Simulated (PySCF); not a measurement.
## NMR shielding calculation of C₄H₁₄O₃Si₂

- system: C₄H₁₄O₃Si₂
- method: GIAO PBE0/pcSseg-1 NMR shielding, non-relativistic, gas phase (PySCF 2.14.0)

The geometry comes from this level: GFN2-xTB. Figures and captions count atoms from 1; the log counts them from 0 in places.

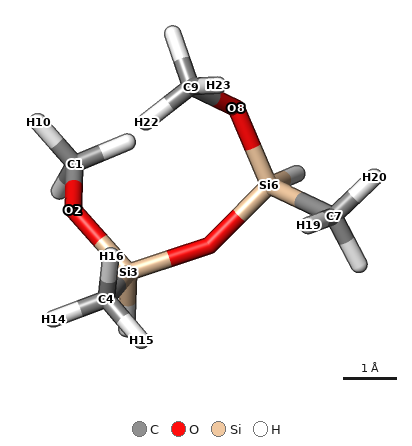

Figure 1. The input geometry (stick view, seen at a tilt; atoms are numbered from 1 in the order of the input). Bond lengths as drawn: C–H 1.08 to 1.09 Å, C–O 1.40 Å, C–Si 1.89 to 1.90 Å, H–Si 1.45 to 1.46 Å and O–Si 1.63 Å.

Input file:
```
{"job": {"xc": "PBE0", "basis": "pcSseg-1", "kind": "nmr", "pop": false}, "charge": 0, "multiplicity": 1}
C      2.116347     1.710860     0.844538
O      1.861887     1.128698    -0.402455
Si     1.579824    -0.441780    -0.711008
C      0.961062    -0.444516    -2.495316
O      0.475998    -1.069688     0.302965
Si    -0.832107    -0.944042     1.260372
C     -2.141964    -2.111774     0.537571
O     -1.331347     0.594371     1.425159
C     -1.648372     1.535354     0.438429
H      2.035287     2.792907     0.732597
H      1.394877     1.363232     1.587613
H      3.122545     1.457292     1.185398
H      2.742764    -1.288857    -0.451525
H      1.720105    -0.066137    -3.170692
H      0.721619    -1.457033    -2.801589
H      0.069251     0.161973    -2.626594
H     -0.410666    -1.197847     2.628678
H     -1.807351    -3.143613     0.567909
H     -2.368309    -1.875983    -0.500349
H     -3.068198    -2.051105     1.101215
H     -1.757619     2.505958     0.924884
H     -0.853837     1.593424    -0.309507
H     -2.586548     1.275290    -0.058216
```

The first line tells a small driver script what to run in PySCF; the rest is the geometry in Å.

Command:
```bash
OMP_NUM_THREADS=1 python <driver script> task.json out
```

Log:
```
coarse grid: 19536 points
cycle   1  E = -964.6145112685  dE =  9.968e-01  |g| = 1.157e+00  |ddm| = 4.196e+00
cycle   2  E = -964.3422514086  dE =  2.723e-01  |g| = 1.680e+00  |ddm| = 2.171e+00
cycle   3  E = -964.8529020250  dE = -5.107e-01  |g| = 1.327e-01  |ddm| = 1.460e+00
cycle   4  E = -964.8560725708  dE = -3.171e-03  |g| = 4.906e-02  |ddm| = 1.269e-01
cycle   5  E = -964.8566623671  dE = -5.898e-04  |g| = 7.005e-03  |ddm| = 4.173e-02
cycle   6  E = -964.8566728233  dE = -1.046e-05  |g| = 1.697e-03  |ddm| = 7.168e-03
cycle   7  E = -964.8566732956  dE = -4.723e-07  |g| = 7.477e-04  |ddm| = 1.571e-03
final grid: 177520 points
cycle   8  E = -964.9397558357  dE = -3.042e-05  |g| = 1.478e-02  |ddm| = 2.589e-02
cycle   9  E = -964.9397181987  dE =  3.764e-05  |g| = 2.071e-02  |ddm| = 2.092e-02
cycle  10  E = -964.9397971182  dE = -7.892e-05  |g| = 1.607e-03  |ddm| = 1.313e-02
cycle  11  E = -964.9397976597  dE = -5.415e-07  |g| = 1.516e-04  |ddm| = 1.363e-03
cycle  12  E = -964.9397976635  dE = -3.734e-09  |g| = 8.866e-05  |ddm| = 2.052e-04
cycle  13  E = -964.9397976648  dE = -1.306e-09  |g| = 3.288e-05  |ddm| = 8.347e-05
cycle  14  E = -964.9397976650  dE = -1.819e-10  |g| = 4.979e-06  |ddm| = 2.439e-05
```

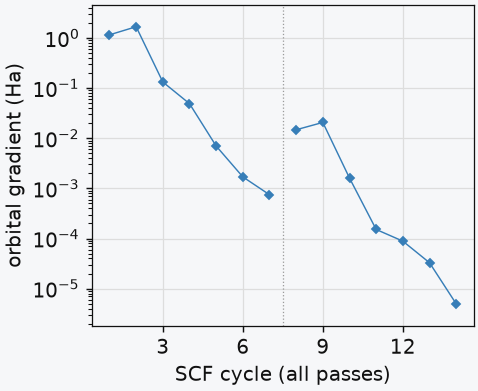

Figure 2. Convergence of the self-consistent field: orbital gradient against the SCF cycle. The dotted line marks the change from a coarse to the final integration grid. The first 7 cycles use a coarse grid, the final grid takes over at cycle 8, and the field converges after 14 cycles in all.

```
converged SCF energy = -964.9397976650

GIAO shielding tensors (ppm)
atom      isotropic    diamagn.    paramagn.     s11        s22        s33       span
  0 C      134.539     245.101    -110.561    106.989    112.009    184.620     77.631
  1 O      296.624     400.426    -103.802    227.115    317.071    345.688    118.572
  2 Si     376.611     883.426    -506.815    348.634    371.178    410.019     61.385
  3 C      186.106     257.281     -71.174    179.866    182.165    196.287     16.421
  4 O      235.831     405.993    -170.162    184.260    248.660    274.572     90.312
  5 Si     377.020     883.248    -506.228    351.135    373.232    406.692     55.557
  6 C      187.386     256.190     -68.804    176.824    187.203    198.131     21.308
  7 O      296.597     398.865    -102.269    220.189    318.503    351.099    130.909
  8 C      135.512     248.615    -113.103    109.685    113.099    183.751     74.066
  9 H       27.702      29.384      -1.682     23.992     24.859     34.256     10.264
 10 H       27.569      32.701      -5.132     22.281     28.310     32.116      9.834
 11 H       27.904      28.505      -0.601     23.515     25.336     34.860     11.345
 12 H       26.759      30.279      -3.520     23.149     24.272     32.856      9.707
 13 H       31.627      29.783       1.844     26.995     28.843     39.044     12.049
 14 H       31.845      32.029      -0.183     27.431     29.612     38.493     11.062
 15 H       31.529      35.489      -3.960     27.555     30.245     36.787      9.231
 16 H       26.937      30.896      -3.959     23.771     23.977     33.064      9.293
 17 H       31.569      30.427       1.142     27.250     29.270     38.188     10.938
 18 H       31.449      34.504      -3.055     27.330     30.284     36.734      9.404
 19 H       31.828      29.306       2.522     27.190     28.832     39.462     12.272
 20 H       27.727      30.211      -2.484     23.993     25.044     34.143     10.150
 21 H       27.639      35.819      -8.181     22.756     28.555     31.606      8.850
 22 H       27.962      31.712      -3.751     23.863     25.912     34.110     10.247
```

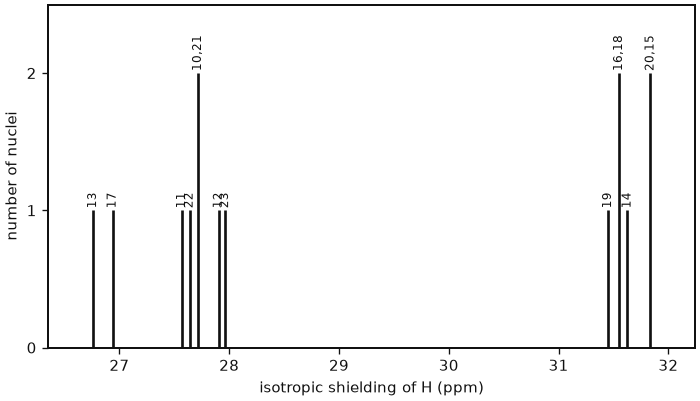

Figure 3. Isotropic shieldings of the hydrogen nuclei in this fixed geometry, labelled by atom number; shielding grows to the right, so chemical shift grows to the left. The least shielded is H13 (26.8 ppm), the most shielded H15 (31.8 ppm).

Key numbers:

| quantity | value |
| --- | --- |
| outcome | converged |
| total energy | −964.939798 hartree |
| HOMO | −7.91 eV |
| LUMO | 1.10 eV |
| dipole moment | 1.07 D |
| isotropic shielding, C | 134.5 to 187.4 ppm |
| isotropic shielding, O | 235.8 to 296.6 ppm |
| isotropic shielding, Si | 376.6 to 377.0 ppm |
| isotropic shielding, H | 26.8 to 31.8 ppm |
| hardware | 1 CPU thread, shared host |
| wall time | 48 s |
| peak memory | 1.4 GiB |

Hardware used: one thread of Arm Neoverse V1. The machine was shared with other jobs.
